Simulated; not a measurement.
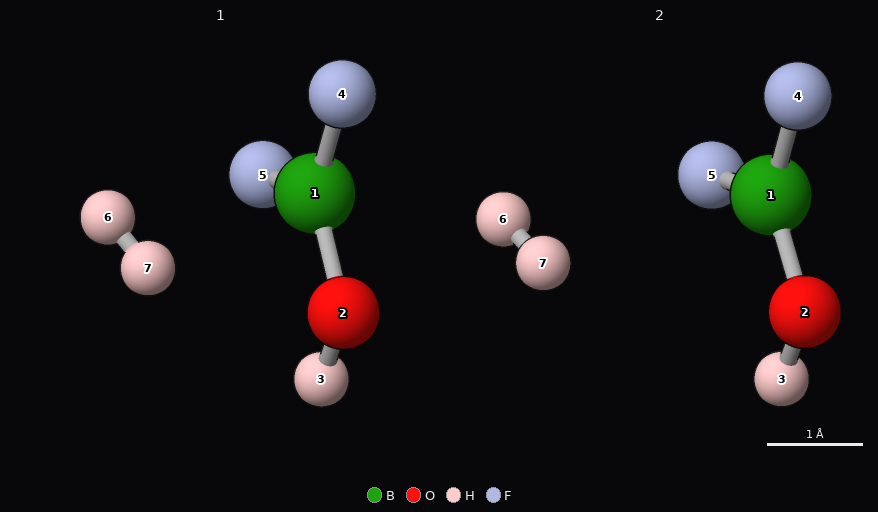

Two geometries of BH3OF2, drawn at one scale. One is the start of a relaxation, the other its converged end. Style: ball-and-stick. Shown at a tilt.

Computed with an electronic-structure code, RKS CAM-B3LYP-D4/def2-mTZVP. Settings: no spin polarisation; force threshold 0.03 eV/Å; at most 50 steps.

Question: Which of the two is the end point?

Answer: Structure 2 is the relaxed one. The run was meant to prepare an end point of a later path (reaction) calculation, from a guessed geometry; whether the relaxed structure still is that end point isn't judged here. The energy falls by 4.10 kcal/mol in 6 geometry steps. Largest force component: 1.2 eV/Å at the start, 0.02 eV/Å at the end. The largest move after the best rigid fit is that of H7, 0.57 Å. Largest moves by element: H 0.57 Å, O 0.27 Å, B 0.20 Å, F 0.19 Å. Near-neighbour distances that change, for instance: H6–H7 0.708 → 0.745 Å, B1–O2 1.374 → 1.344 Å. The run took 18 s on 2 threads of Intel(R) Xeon(R) Platinum 8259CL CPU @ 2.50GHz (Skylake/Cascade Lake), on a shared host, peak memory 0.18 GiB.

Limits of the set-up: the start holds two separate molecules, 2.2 Å apart at their closest, whose relative position is a soft coordinate.
